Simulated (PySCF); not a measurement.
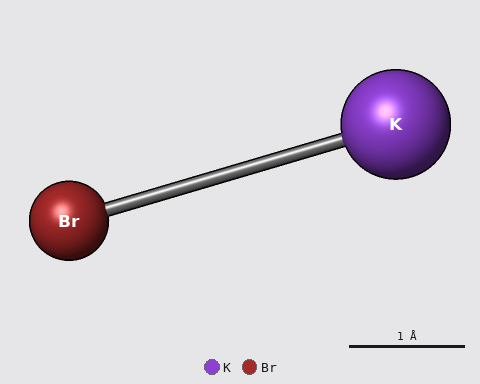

A diatomic species, drawn at its HF/3-21G bond length. Charge 0, singlet. Program: PySCF 2.14.0; non-relativistic.

Give the equilibrium distance, the harmonic wavenumber and the dissociation energy to ground-configuration atoms with HF/3-21G; LDA/3-21G; PBE/3-21G; r2SCAN/3-21G.

The species is KBr.

| level | r_e (Å) | ω_e (cm⁻¹) | D_e (eV) |
| --- | --- | --- | --- |
| HF/3-21G | 2.996 | 199 | 2.52 |
| LDA/3-21G | 2.906 | 204 | 3.62 |
| PBE/3-21G | 2.966 | 194 | 3.32 |
| r2SCAN/3-21G | 2.970 | 198 | 3.51 |
